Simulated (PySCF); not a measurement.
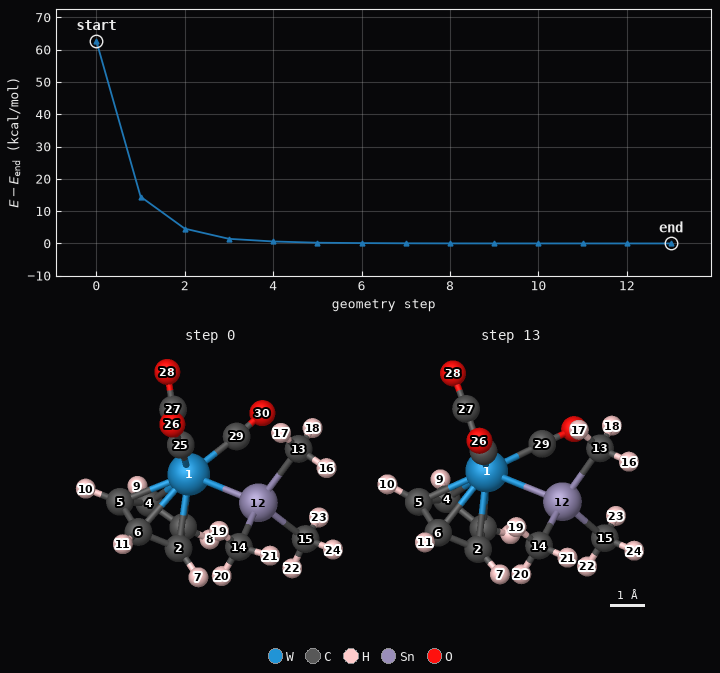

First and last geometry of a relaxation of C$_{11}$H$_{14}$O$_{3}$SnW, with the history of the run. A ball-and-stick model, seen at a tilt.

The start comes from GFN2-xTB. Its atoms were then displaced at random by about 0.03 Å.

Method: PySCF, PBE0-D3(BJ)/def2-SVP geometry optimisation, gas phase. 

What do the curves and the structures tell?

Answer. It converged. An O atom moves most after the best rigid fit: 0.60 Å. By element the largest moves are O 0.60 Å, C 0.29 Å, H 0.22 Å, Sn 0.16 Å, W 0.13 Å. Some distances before and after: Sn–W 2.686 → 2.872 Å, C–W 2.207 → 2.367 Å, C–C 1.264 → 1.421 Å, C–W 2.260 → 2.387 Å. Among the angles between lasting bonds that change: W–C–H 133.8° → 121.6°, W–C–H 132.4° → 121.8°, C–C–H 117.5° → 126.2°. The energy falls by 62.6 kcal/mol in 13 geometry steps.

The PBE0-D3(BJ)/def2-SVP geometry optimisation behind this (30 atoms in its input) took 12 min of wall time on 2 threads of Intel Xeon 6975P-C, with a peak memory of 3.4 GiB. The host was shared with other jobs.
